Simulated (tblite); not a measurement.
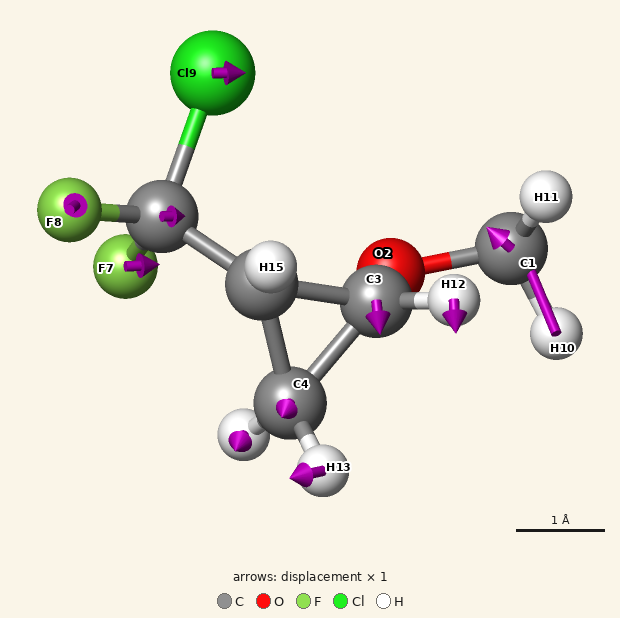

This is a relaxation of C$_{5}$H$_{6}$ClF$_{2}$O (multiplicity 2). The starting structure is drawn; purple arrows show the displacements, at their true length. The two geometries are superimposed by the best rigid fit.

A ball-and-stick model, seen at a tilt.

Computed with GFN2-xTB geometry optimisation, gas phase (tblite 0.8.0). 

Question: What did the optimiser do to the structure, and how much energy did it gain?

Answer: The energy falls by 26.3 kcal/mol in 98 geometry steps. An H atom moves most after the best rigid fit: 1.62 Å. By element the largest moves are H 1.62 Å, O 0.53 Å, F 0.48 Å, C 0.42 Å, Cl 0.39 Å. Some distances before and after: C–H 1.130 → 1.078 Å, C–F 1.390 → 1.339 Å, C–O 1.414 → 1.363 Å, C–C 1.528 → 1.493 Å. Among the angles between lasting bonds that change: C–O–C 107.0° → 117.0°, H–C–H 112.3° → 122.0°, O–C–H 109.7° → 119.3°. Among other motions, torsion angles change about C–O by about 45°. Cost: 2.2 s on 1 thread of AMD EPYC (shared host).
